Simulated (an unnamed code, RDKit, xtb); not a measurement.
# [CH5ClSi2]+: a search for the lowest isomer, part 2 of 2

Task: start from the formula [CH5ClSi2]+ (charge +1, odd number of electrons), draw up candidate structures, narrow them down in stages, and characterise the one that lies lowest at 298.15 K.

xtb, the unnamed code and PySCF; isolated molecules. The steps go on from the part before.

## 9. Energies at the top level

Single points at CCSD(T)/def2-SVP + MP2/def2-TZVPP - MP2/def2-SVP on the refined geometries decide the order.

c842a, CCSD(T)/def2-SVP:

Input file input.yaml:

```yaml
crystal:
  periodic: [false, false, false]
  atoms:
    - {symbol: C, position_ang: [-2.888161, 0.915621, -0.066523]}
    - {symbol: Cl, position_ang: [-1.929412, 3.814182, 1.148292]}
    - {symbol: Si, position_ang: [-1.496082, 2.051699, 0.292862]}
    - {symbol: Si, position_ang: [0.684301, 1.717101, -0.109865]}
    - {symbol: H, position_ang: [-3.417408, 0.678828, 0.872481]}
    - {symbol: H, position_ang: [-2.534221, -0.014974, -0.534608]}
    - {symbol: H, position_ang: [-3.604858, 1.418125, -0.738614]}
    - {symbol: H, position_ang: [1.646033, 2.777147, 0.264608]}
    - {symbol: H, position_ang: [1.107316, 0.445807, -0.739683]}
basis:
  gaussian:
    orbitals: def2-SVP
total_charge: 1
magnetization:
  spin_polarized: true
  initial_magnetization: 1
correlation:
  method: ccsd_t
  frozen_orbitals: {Cl: 5, C: 1, Si: 5, H: 0}
scf:
  omitted_lower_state_checks: [cluster_reference]
```

Started as:

```sh
$ dft run input.yaml --threads 2 --pin off --max-ram 4350MiB --events-out events.jsonl --progress --plain --runs-dir runs
```

What it wrote, cut to the lines that bear on the results:

```text
Warning: RAYON_NUM_THREADS=2 ignored (pool sized by the plan → 2); use --threads N
Functional definition: HF
  name "HF"
[...]
899 factors; integrals over basis functions are off by at most 9.8e-4 eV
[...]
mean field -29321.32529732 eV, -1077.5388299685 hartree, gradient 1.6e-6 eV, S^2 0.759451; 0 other end points of the search recorded, 0 dependent functions left out
16 core orbitals not correlated: weight in the atoms' cores, before any rotation towards them, 1.000 or more for the frozen orbitals, at most 0.000 for the correlated occupied ones
reference -29321.32529732 eV, -1077.5388299685 hartree; 12, 11 occupied and 65, 66 virtual orbitals, 899 factors
second order -11.87382858 eV of doubles, -0.00000000 eV of singles
cycle   1  -12.94384002 eV  change    -1.1e0 eV  update   8.8e-2
[...]
cycle  10  -13.39966599 eV  change    1.4e-5 eV  update   1.5e-5
perturbative correction -0.40090166 eV, -0.0147328644 hartree
Total energy: -29335.12586497 eV, -1078.0459914753 hartree
Checks for a lower state left out: cluster_reference
```

Wall time 11 s (2 threads of Intel Xeon 6975P-C (Granite Rapids), shared host); peak memory 0.55 GiB.

## 10. c842a at MP2/def2-TZVPP

input.yaml: that of step 9 with these lines changed.

```diff
@@ -14,4 +14,3 @@
   gaussian:
-    orbitals: def2-SVP
-total_charge: 1
+    orbitals: def2-TZVPP
 magnetization:
@@ -19,6 +18,5 @@
   initial_magnetization: 1
+total_charge: 1
 correlation:
-  method: ccsd_t
+  method: mp2
   frozen_orbitals: {Cl: 5, C: 1, Si: 5, H: 0}
-scf:
-  omitted_lower_state_checks: [cluster_reference]
```

Started as:

```sh
$ dft run input.yaml --threads 2 --pin off --max-ram 4350MiB --events-out events.jsonl --progress --plain --runs-dir runs
```

What it wrote:

```text
Warning: RAYON_NUM_THREADS=2 ignored (pool sized by the plan → 2); use --threads N
[... 2 set-up lines as earlier in the session ...]
  exchange = exact_x
  correlation = 0
1305 factors; integrals over basis functions are off by at most 9.8e-4 eV
mean field evaluation 1: about -29328.6986 eV, gradient 2.5e1 eV
mean field evaluation 2: about -29328.7019 eV, gradient 2.5e1 eV
mean field evaluation 4: about -29332.5164 eV, gradient 2.3e0 eV
mean field evaluation 8: about -29332.5891 eV, gradient 5.9e-3 eV
mean field -29332.58909895 eV, -1077.9527670433 hartree, gradient 2.8e-6 eV, S^2 0.762242; 0 other end points of the search recorded, 0 dependent functions left out
16 core orbitals not correlated: weight in the atoms' cores, before any rotation towards them, 1.000 or more for the frozen orbitals, at most 0.000 for the correlated occupied ones
reference -29332.58909895 eV, -1077.9527670433 hartree; 12, 11 occupied and 199, 200 virtual orbitals, 1305 factors
second order -15.25866564 eV of doubles, -0.00000000 eV of singles
Total energy: -29347.84776459 eV, -1078.5135126629 hartree
```

It took 6.6 s on 2 threads of Intel Xeon 6975P-C (Granite Rapids), shared host; peak memory 0.59 GiB.

## 11. c445d at CCSD(T)/def2-SVP

Input file input.yaml:

```yaml
crystal:
  periodic: [false, false, false]
  atoms:
    - {symbol: C, position_ang: [0.038430, 0.024037, -1.641576]}
    - {symbol: Cl, position_ang: [-2.448726, -2.724922, 0.136436]}
    - {symbol: Si, position_ang: [-0.019531, -0.037877, 0.197230]}
    - {symbol: Si, position_ang: [-1.337957, -1.493621, 1.266114]}
    - {symbol: H, position_ang: [1.071923, -0.156744, -1.983266]}
    - {symbol: H, position_ang: [-0.630388, -0.725361, -2.088136]}
    - {symbol: H, position_ang: [-0.257395, 1.030105, -1.985006]}
    - {symbol: H, position_ang: [0.786941, 0.856672, 1.061738]}
    - {symbol: H, position_ang: [-1.477085, -1.646333, 2.731153]}
basis:
  gaussian: {orbitals: def2-SVP}
total_charge: 1
magnetization: {spin_polarized: true, initial_magnetization: 1}
correlation: {method: ccsd_t, frozen_orbitals: {Cl: 5, C: 1, Si: 5, H: 0}}
scf: {omitted_lower_state_checks: [cluster_reference]}
```

Started as:

```sh
$ dft run input.yaml --threads 2 --pin off --max-ram 4350MiB --events-out events.jsonl --progress --plain --runs-dir runs
```

What it wrote, cut to the lines that bear on the results:

```text
Warning: RAYON_NUM_THREADS=2 ignored (pool sized by the plan → 2); use --threads N
[... 2 set-up lines as earlier in the session ...]
[...]
898 factors; integrals over basis functions are off by at most 1.2e-3 eV
[...]
mean field -29321.21270894 eV, -1077.5346924218 hartree, gradient 3.3e-6 eV, S^2 0.758236; 0 other end points of the search recorded, 0 dependent functions left out
16 core orbitals not correlated: weight in the atoms' cores, before any rotation towards them, 1.000 or more for the frozen orbitals, at most 0.000 for the correlated occupied ones
reference -29321.21270894 eV, -1077.5346924218 hartree; 12, 11 occupied and 65, 66 virtual orbitals, 898 factors
second order -11.87369411 eV of doubles, -0.00000000 eV of singles
cycle   1  -12.95404651 eV  change    -1.1e0 eV  update   8.8e-2
[...]
cycle  10  -13.40988461 eV  change    1.7e-5 eV  update   2.4e-5
perturbative correction -0.40275266 eV, -0.0148008872 hartree
Total energy: -29335.02534621 eV, -1078.0422974789 hartree
Checks for a lower state left out: cluster_reference
```

Run time: 8.1 s. Hardware: 2 threads of Intel Xeon 6975P-C (Granite Rapids), shared host; peak memory 0.55 GiB.

## 12. Free energies and the winner

Energies in kcal/mol from c842a; G adds the thermal terms to the CCSD(T)/def2-SVP + MP2/def2-TZVPP - MP2/def2-SVP energy. The columns left of the relaxed level are at the tight-binding geometries.

| label | SMILES | spin | GFN2-xTB | HF/STO-3G | r2SCAN-D4/def2-SVP | PBE0-D3(BJ)/def2-SVP | HF/def2-SVP | MP2/def2-SVP | CCSD(T)/def2-SVP + MP2/def2-TZVPP - MP2/def2-SVP | G | share at equilibrium | T1 |
| --- | --- | --- | --- | --- | --- | --- | --- | --- | --- | --- | --- | --- |
| c842a | C[Si]([SiH2+])Cl | doublet | 0.0 | 0.0 | 0.0 | 0.0 | 0.0 | 0.0 | 0.0 | 0.0 | 98.6 % | 0.014 |
| c445d | C[SiH][SiH+]Cl | doublet | -1.5 | 3.0 | 2.3 | 2.2 | 2.6 | 2.6 | 2.4 | 2.8 | 0.8 % | 0.014 |
| c445c | C[SiH][SiH+]Cl | doublet | -1.9 | 3.3 | 2.5 | 2.7 | 2.9 | 3.0 | 2.7 | 3.1 | 0.5 % | 0.014 |

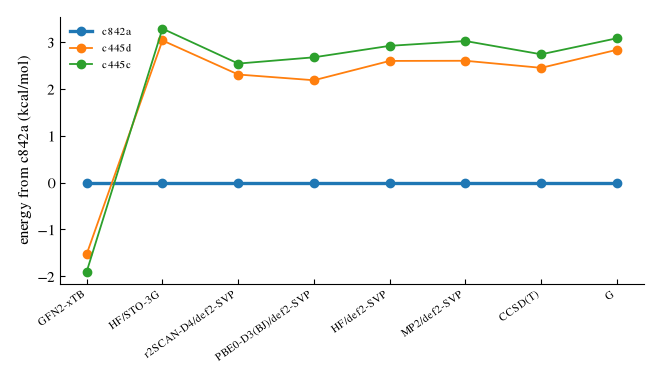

The finalists at each level, measured from c842a.

Lowest found: c842a, `C[Si]([SiH2+])Cl`, a doublet of point group Cs. Bond lengths: C1–Si3 1.832 Å, Cl2–Si3 2.006 Å, Si3–Si4 2.242 Å, C1–H5 1.104 Å, C1–H6 1.100 Å, C1–H7 1.104 Å, Si4–H8 1.479 Å, Si4–H9 1.480 Å. Some angles: C1–Si3–Cl2 117.7°, C1–Si3–Si4 127.7°, Cl2–Si3–Si4 114.7°, Si3–C1–H5 109.3°, Si3–C1–H6 111.3°, Si3–C1–H7 109.3°, Si3–Si4–H8 118.7°, Si3–Si4–H9 118.8°, H5–C1–H6 109.6°, H5–C1–H7 107.7°.

```xyz
9

C    -2.8882    0.9156   -0.0665
Cl   -1.9294    3.8142    1.1483
Si   -1.4961    2.0517    0.2929
Si    0.6843    1.7171   -0.1099
H    -3.4174    0.6788    0.8725
H    -2.5342   -0.0150   -0.5346
H    -3.6049    1.4181   -0.7386
H     1.6460    2.7771    0.2646
H     1.1073    0.4458   -0.7397
```

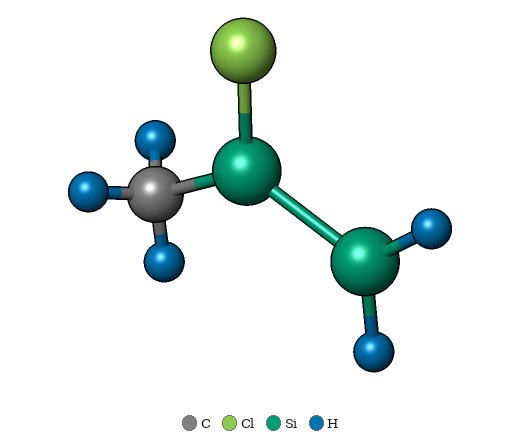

The lowest structure found, seen from a chosen angle (carbon grey, chlorine green, silicon teal, hydrogen blue).

## 13. Density, orbitals and dipole (PBE0/def2-TZVPD)

Input file input.yaml:

```yaml
crystal:
  periodic: [false, false, false]
  atoms:
    - {symbol: C, position_ang: [-2.888161, 0.915621, -0.066523]}
    - {symbol: Cl, position_ang: [-1.929412, 3.814182, 1.148292]}
    - {symbol: Si, position_ang: [-1.496082, 2.051699, 0.292862]}
    - {symbol: Si, position_ang: [0.684301, 1.717101, -0.109865]}
    - {symbol: H, position_ang: [-3.417408, 0.678828, 0.872481]}
    - {symbol: H, position_ang: [-2.534221, -0.014974, -0.534608]}
    - {symbol: H, position_ang: [-3.604858, 1.418125, -0.738614]}
    - {symbol: H, position_ang: [1.646033, 2.777147, 0.264608]}
    - {symbol: H, position_ang: [1.107316, 0.445807, -0.739683]}
basis:
  gaussian: {orbitals: def2-TZVPD}
total_charge: 1
magnetization: {spin_polarized: true, initial_magnetization: 1}
hamiltonian: {xc: {name: PBE0}}
output: {forces: true, orbitals: {seedname: orbitals}}
```

Started as:

```sh
$ dft run input.yaml --threads 2 --pin off --max-ram 4350MiB --events-out events.jsonl --progress --plain --runs-dir runs
```

What it wrote, cut to the lines that bear on the results:

```text
Warning: RAYON_NUM_THREADS=2 ignored (pool sized by the plan → 2); use --threads N
[... 2 set-up lines as earlier in the session ...]
[...]
1329 factors; their error is unknown
[...]
mean field -29378.27291004 eV, -1079.6316161354 hartree, gradient 3.0e-5 eV, S^2 0.755202; 0 other end points of the search recorded, 0 dependent functions left out
[...]
reference -29378.27295139 eV, -1079.6316176548 hartree; 28, 27 occupied and 186, 187 virtual orbitals, 1329 factors
Total energy: -29378.27295139 eV, -1079.6316176548 hartree
Atom 0 at    -2.888161     0.915621    -0.066523 Å, force    -0.167337    -0.108988    -0.030731 eV/Å
Atom 1 at    -1.929412     3.814182     1.148292 Å, force     0.075468    -0.344831    -0.166312 eV/Å
Atom 2 at    -1.496082     2.051699     0.292862 Å, force    -0.108886     0.279481     0.140687 eV/Å
Atom 3 at     0.684301     1.717101    -0.109865 Å, force     0.026333    -0.012094    -0.008566 eV/Å
Atom 4 at    -3.417408     0.678828     0.872481 Å, force     0.139686     0.057249    -0.229809 eV/Å
Atom 5 at    -2.534221    -0.014974    -0.534608 Å, force    -0.083273     0.241955     0.120574 eV/Å
Atom 6 at    -3.604858     1.418125    -0.738614 Å, force     0.185291    -0.122966     0.161885 eV/Å
Atom 7 at     1.646033     2.777147     0.264608 Å, force    -0.061897    -0.108522    -0.042611 eV/Å
Atom 8 at     1.107316     0.445807    -0.739683 Å, force    -0.005386     0.118717     0.054882 eV/Å
Dipole moment:     0.305958    -0.578736    -0.299583 e Å
```

Run time: 8.7 s. Hardware: 2 threads of Intel Xeon 6975P-C (Granite Rapids), shared host; peak memory 0.74 GiB.

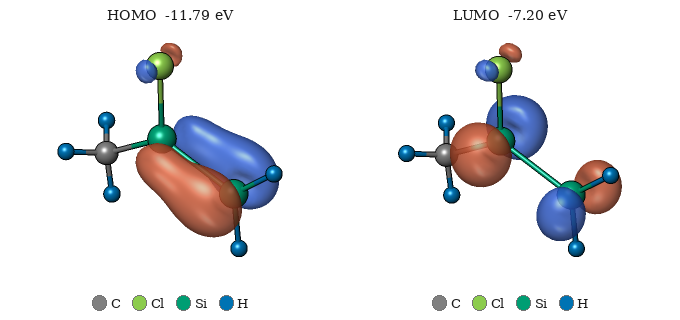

Frontier orbitals of this run (spin up), surfaces at ±0.2 Å^-3/2.

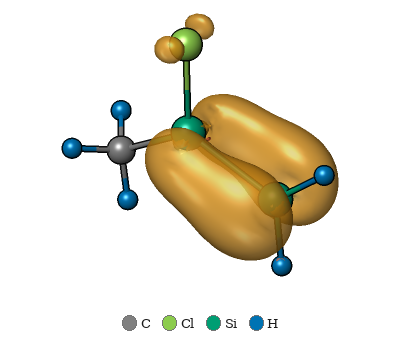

Spin density, surfaces at ±0.03 e/Å³.

## 14. Frequencies after a tight-binding relaxation (GFN2-xTB)

Input file start.xyz:

```xyz
9
c842a
C     -2.888161     0.915621    -0.066523
Cl    -1.929412     3.814182     1.148292
Si    -1.496082     2.051699     0.292862
Si     0.684301     1.717101    -0.109865
H     -3.417408     0.678828     0.872481
H     -2.534221    -0.014974    -0.534608
H     -3.604858     1.418125    -0.738614
H      1.646033     2.777147     0.264608
H      1.107316     0.445807    -0.739683
```

Started as:

```sh
$ xtb start.xyz --gfn 2 --ohess tight --chrg 1 --uhf 1
```

What it wrote, cut to the lines that bear on the results:

```text
* xtb version 6.7.1
[...]
          :  # basis functions                  39          :
[...]
          :  # electrons                        23          :
[...]
          :  Hamiltonian                  GFN2-xTB          :
[...]
          :  net charge                          1          :
          :  unpaired electrons                  1          :
[...]
   *** convergence criteria satisfied after 17 iterations ***
[...]
   *** GEOMETRY OPTIMIZATION CONVERGED AFTER 12 ITERATIONS ***
[...]
   *** convergence criteria satisfied after 3 iterations ***
[...]
         ::                     SUMMARY                     ::
         :::::::::::::::::::::::::::::::::::::::::::::::::::::
         :: total energy             -12.271546051921 Eh    ::
         :: gradient norm              0.000118957160 Eh/a0 ::
         :: HOMO-LUMO gap              1.618918403382 eV    ::
         ::.................................................::
         :: SCC energy               -12.373502839390 Eh    ::
         :: -> isotropic ES            0.110845020846 Eh    ::
         :: -> anisotropic ES         -0.022895350781 Eh    ::
         :: -> anisotropic XC         -0.011516531245 Eh    ::
         :: -> dispersion             -0.005768944098 Eh    ::
         :: repulsion energy           0.101956787469 Eh    ::
         :: add. restraining           0.000000000000 Eh    ::
         :: total charge               1.000000000000 e     ::
         :::::::::::::::::::::::::::::::::::::::::::::::::::::
[...]
        12        1.0000           -0.4812224             -13.0947 (HOMO)
        13                         -0.4217281             -11.4758 (LUMO)
[...]
molecular dipole:
                 x           y           z       tot (Debye)
 q only:       -1.162       3.077      -0.003
   full:       -1.604       3.772       0.366      10.461
molecular quadrupole (traceless):
[...]
          | TOTAL ENERGY              -12.271546051983 Eh   |
          | TOTAL ENTHALPY            -12.209778718203 Eh   |
          | TOTAL FREE ENERGY         -12.251901095332 Eh   |
          | GRADIENT NORM               0.000118959046 Eh/α |
[...]
```

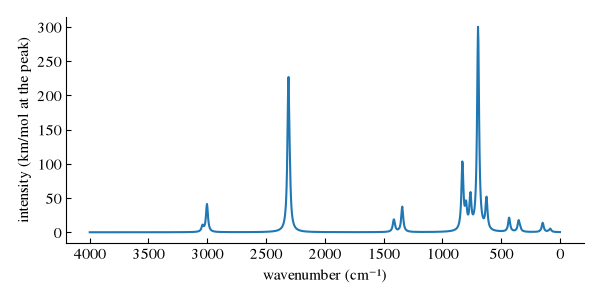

Harmonic infrared spectrum, unscaled, lines broadened by 10 cm⁻¹.

## 15. One electron fewer at the same geometry (PBE0/def2-TZVPD)

input.yaml: that of step 13 with these lines changed.

```diff
@@ -14,5 +14,4 @@
   gaussian: {orbitals: def2-TZVPD}
-total_charge: 1
-magnetization: {spin_polarized: true, initial_magnetization: 1}
+total_charge: 2
+magnetization: {spin_polarized: false, initial_magnetization: 0}
 hamiltonian: {xc: {name: PBE0}}
-output: {forces: true, orbitals: {seedname: orbitals}}
```

Started as:

```sh
$ dft run input.yaml --threads 2 --pin off --max-ram 4350MiB --events-out events.jsonl --progress --plain --runs-dir runs
```

What it wrote:

```text
Warning: RAYON_NUM_THREADS=2 ignored (pool sized by the plan → 2); use --threads N
[... 2 set-up lines as earlier in the session ...]
  parameter a = 0.25
  parameter kappa = 0.804
  parameter beta = 0.06672455060314922
  exchange = (1 - a)*pbe_x(kappa = kappa, mu = beta*pi^2/3) + a*exact_x
  correlation = pbe_c(beta = beta)
1329 factors; their error is unknown
mean field evaluation 1: about -29350.9407 eV, gradient 7.7e1 eV
mean field evaluation 2: about -29291.4239 eV, gradient 1.3e2 eV
mean field evaluation 4: about -29364.3852 eV, gradient 6.6e0 eV
mean field evaluation 8: about -29364.5060 eV, gradient 1.3e-1 eV
mean field evaluation 16: about -29364.5320 eV, gradient 4.0e-4 eV
mean field -29364.53197207 eV, -1079.1266459788 hartree, gradient 8.1e-5 eV, S^2 0.000000; 0 other end points of the search recorded, 0 dependent functions left out
reference -29364.53200905 eV, -1079.1266473381 hartree; 27, 27 occupied and 187, 187 virtual orbitals, 1329 factors
Total energy: -29364.53200905 eV, -1079.1266473381 hartree
```

Wall time 4.5 s (2 threads of Intel Xeon 6975P-C (Granite Rapids), shared host); peak memory 0.53 GiB.

Difference from the parent: 13.74 eV. Only this spin of the product was run; a higher spin can lie lower.

## 16. One electron more at the same geometry (PBE0/def2-TZVPD)

input.yaml: that of step 15 with these lines changed.

```diff
@@ -13,5 +13,7 @@
 basis:
-  gaussian: {orbitals: def2-TZVPD}
-total_charge: 2
-magnetization: {spin_polarized: false, initial_magnetization: 0}
-hamiltonian: {xc: {name: PBE0}}
+  gaussian:
+    orbitals: def2-TZVPD
+hamiltonian:
+  xc: {name: PBE0}
+scf:
+  lower_state_search: off
```

Started as:

```sh
$ dft run input.yaml --threads 2 --pin off --max-ram 4350MiB --events-out events.jsonl --progress --plain --runs-dir runs
```

What it wrote, cut to the lines that bear on the results:

```text
Warning: RAYON_NUM_THREADS=2 ignored (pool sized by the plan → 2); use --threads N
[... 2 set-up lines as earlier in the session ...]
[...]
1329 factors; their error is unknown
[...]
mean field -29385.37722388 eV, -1079.8926948536 hartree, gradient 2.3e-6 eV, S^2 0.000000; 0 other end points of the search recorded, 0 dependent functions left out
reference -29385.37726807 eV, -1079.8926964776 hartree; 28, 28 occupied and 186, 186 virtual orbitals, 1329 factors
Total energy: -29385.37726807 eV, -1079.8926964776 hartree
Checks for a lower state left out: stability, starts, cluster_reference, orbital_swaps, neighbouring_geometries, increment
```

Wall time 2.9 s (2 threads of Intel Xeon 6975P-C (Granite Rapids), shared host); peak memory 0.53 GiB.

Parent less the species with the added electron: 7.10 eV.

## 17. The quartet at the same geometry (PBE0/def2-TZVPD)

input.yaml: that of step 16 with these lines changed.

```diff
@@ -15,5 +15,7 @@
     orbitals: def2-TZVPD
+total_charge: 1
+magnetization:
+  spin_polarized: true
+  initial_magnetization: 3
 hamiltonian:
   xc: {name: PBE0}
-scf:
-  lower_state_search: off
```

Started as:

```sh
$ dft run input.yaml --threads 2 --pin off --max-ram 4350MiB --events-out events.jsonl --progress --plain --runs-dir runs
```

What it wrote, cut to the lines that bear on the results:

```text
Warning: RAYON_NUM_THREADS=2 ignored (pool sized by the plan → 2); use --threads N
[... 7 set-up lines as earlier in the session ...]
1329 factors; their error is unknown
mean field evaluation 1: about -29360.7938 eV, gradient 4.7e1 eV
mean field evaluation 2: about -29310.9205 eV, gradient 8.3e1 eV
mean field evaluation 4: about -29372.1519 eV, gradient 1.1e1 eV
mean field evaluation 8: about -29373.2150 eV, gradient 3.7e-1 eV
mean field evaluation 16: about -29373.2453 eV, gradient 2.4e-3 eV
mean field -29373.24534693 eV, -1079.4468565990 hartree, gradient 3.2e-5 eV, S^2 3.760863; 2 other end points of the search recorded, 0 dependent functions left out
reference -29373.24538983 eV, -1079.4468581756 hartree; 29, 26 occupied and 185, 188 virtual orbitals, 1329 factors
Total energy: -29373.24538983 eV, -1079.4468581756 hartree
```

It took 12 s on 2 threads of Intel Xeon 6975P-C (Granite Rapids), shared host; peak memory 0.75 GiB.

It lies 5.03 eV above the doublet.

## 18. Outcome

This closing draws on all 2 parts.

| quantity | value |
| --- | --- |
| lowest structure found | C[Si]([SiH2+])Cl, doublet, Cs |
| next finalist | C[SiH][SiH+]Cl, doublet, 2.8 kcal/mol higher in G |
| share at equilibrium, among the finalists | 98.6 % |
| funnel | 60 starts, 41 minima at GFN2-xTB, 10 screening runs, 6 relaxed, 3 ranked |
| harmonic wavenumbers, lowest and highest (PBE0-D3(BJ)/def2-SVP) | 79 and 3183 cm⁻¹ |
| rotational constants, same geometry | 0.1354, 0.07668, 0.04942 cm⁻¹ |
| HOMO energy (highest over α and β) (PBE0/def2-TZVPD) | -11.79 eV |
| LUMO energy (lowest over α and β) (PBE0/def2-TZVPD) | -8.82 eV |
| vertical ionisation energy (to the singlet ion of charge +2) | 13.74 eV |
| vertical recombination energy (electron added) | 7.10 eV |
| vertical quartet less doublet | +5.03 eV |

In words: The search ends on `C[Si]([SiH2+])Cl`. The margin, 2.8 kcal/mol, is modest. r2SCAN-D4/def2-SVP, PBE0-D3(BJ)/def2-SVP, HF/def2-SVP and MP2/def2-SVP already put its bonding pattern lowest among the structures in one piece; GFN2-xTB favours the doublet C[SiH][SiH+]Cl; HF/STO-3G favours the doublet [CH3][SiH2][Si][Cl] ‡ (c918, not a finalist). Lowest found is not proven lowest: the search is finite, and each finalist counts with one conformer. Patterns outside the rules of the enumeration were met only by chance.

‡ marks the bonded skeleton alone, with all bonds drawn single: no Lewis structure was assigned that passes a check against the bond lengths.
